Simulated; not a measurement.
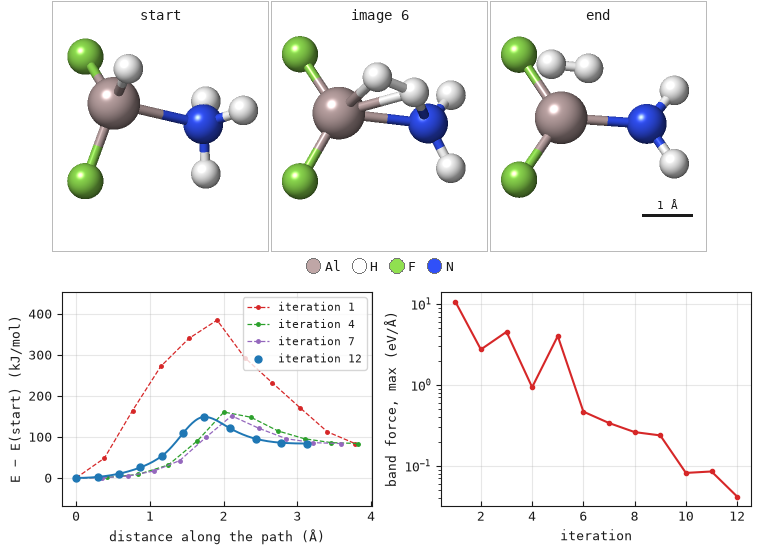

A nudged-elastic-band calculation for AlNH₄F₂. Images are numbered from 0 (start) to 10 (end). The plot follows the band through its iterations. Style: ball-and-stick. Shown at a tilt.

All numbers below come from an electronic-structure code, RKS B3LYP-D4/def2-SVP. Set-up: 9 movable images; climbing image; force threshold 0.05 eV/Å; iteration limit 60; starting path through a guess of the saddle point.

**Judge this run.**

The result is final at these settings. The band converged in 12 iterations. The largest component of the band force went from 11 to 0.042 eV/Å. The climbing image converged on the top of the path. Its vibrational analysis gives one imaginary mode (1179i cm⁻¹), as a transition state must have. The first iteration put the highest image at 384.6 kJ/mol. Forward barrier 148.8 kJ/mol, backward barrier 64.9 kJ/mol, with image 6 at the top; the reaction energy is +83.9 kJ/mol.

The run took 3.9 min on 1 thread of AMD EPYC 7R43 64-Core Processor (Zen 3) (shared host), peak memory 0.16 GiB.
